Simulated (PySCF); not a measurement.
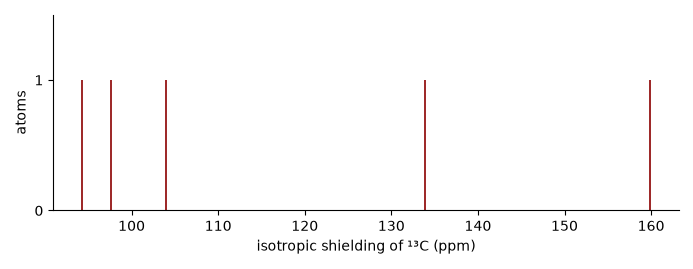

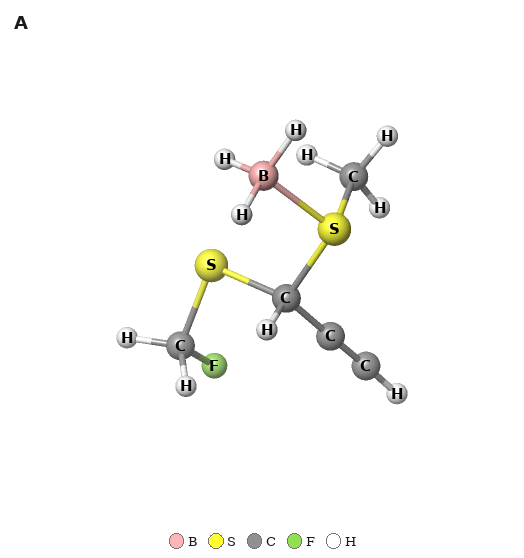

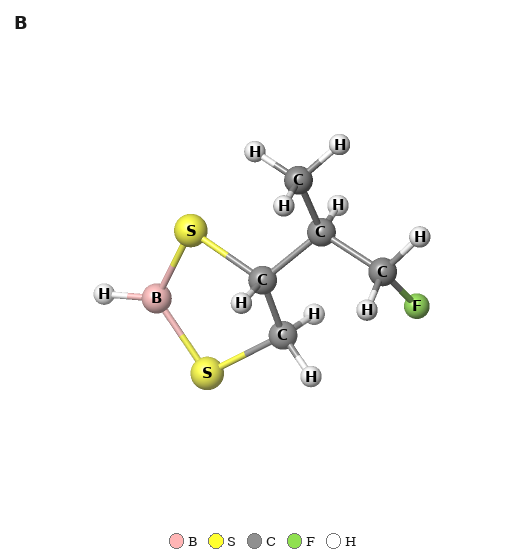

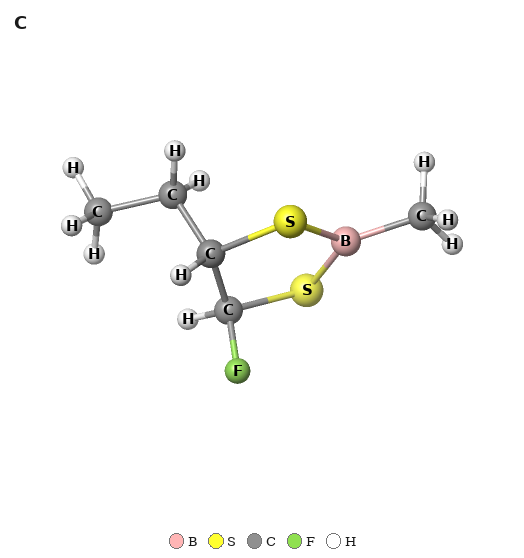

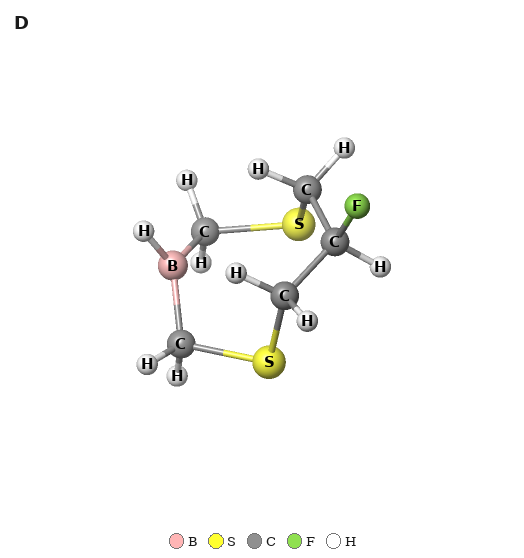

The sticks are computed shieldings of one of the molecules, for one fixed geometry (GFN2-xTB) with near-equal lines merged to their mean. Low shielding means a high chemical shift. Method: GIAO PBE0/pcSseg-1 NMR shielding, non-relativistic, gas phase (PySCF 2.14.0).

> Which molecule gives this pattern?

A, `[BH3-][S@+](C)[C@H](C#C)SCF`. Its 5 C atoms give lines at 94.2, 97.6, 104.0, 133.9, 159.9 ppm.

The geometry is semi-empirical. Around B such bond lengths and angles can be off by a tenth of an ångström or more and by several degrees, and values that hang on the shape move with them.

Cost: 4 timed runs behind this (PBE0/pcSseg-1 NMR shielding; inputs of 19 atoms) needed 44 to 54 s of wall time each, on one thread of Arm Neoverse V2. The hosts were shared, so the times are rough.
